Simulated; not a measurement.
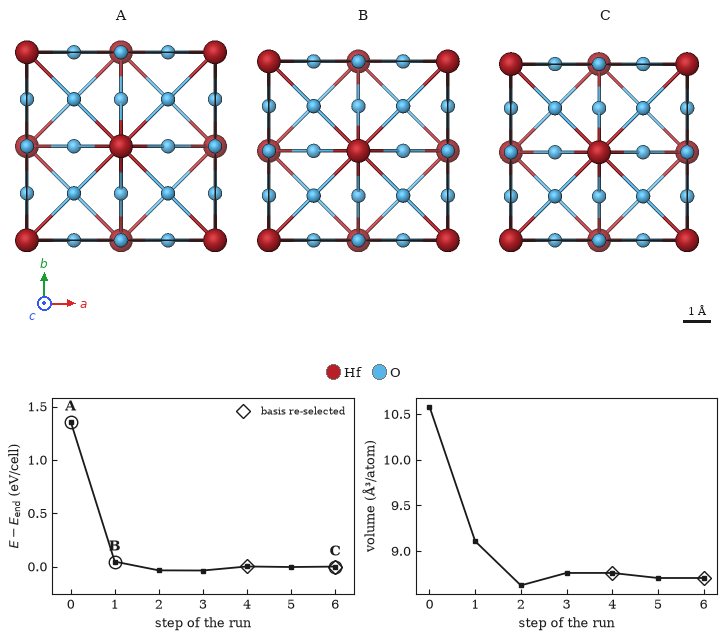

Frames of a relaxation of solid HfO₇ (a generated structure, set up in Fm-3m) (coarse preliminary run), marked on the history of the run. A ball-and-stick model of the conventional cell (4 times the calculation's cell), seen along the c axis. Lengths and directions refer to the drawn axes.

These are results of DFT PBE, scalar-relativistic, plane waves, PAW, not measurements. (plane-wave cutoff 420 eV; k-point mesh 4 × 4 × 4; occupations gaussian; smearing width 0.1 eV; no spin polarisation; cell and atoms relaxed; force threshold 0.04 eV/Å; at most 70 steps)

Question: Describe the path.

Answer: The energy falls by 1.359 eV per cell of the calculation in 4 accepted moves (6 points after the start). All forces vanish by symmetry, so only the cell relaxes. Pressure: −24.24 GPa at the start and −0.02 GPa at the end. At 2 points the geometry stayed and the basis and grid were re-selected for the new cell (energy shift of 37.7 meV per cell of the calculation at most each time). The atoms keep their places relative to the cell (all moves are under 0.005 Å). Cell: a = b = c 6.970 → 6.531 Å (−6.3 %). Volume −17.7 %. Some distances before and after: Hf–O 2.464 → 2.309 Å. The space group stays Fm-3m (No. 225). Energy changes below include the shifts from bases selected anew. From step 0 to 1: volume −13.9 %, energy −1.312 eV per cell of the calculation. From step 1 to 6: volume −4.4 %, energy −46.8 meV per cell of the calculation.

Cost: the PBE cell relaxation behind this (8 atoms in its input) took 14 s of wall time on one thread of Arm Neoverse V2, with a peak memory of 0.35 GiB. Command: `dft run input.yaml --threads 1 --pin off --max-ram 2048MiB --backend cpu --events-out ev --progress --plain --runs-dir out`. The host was shared, and the program was a development build.
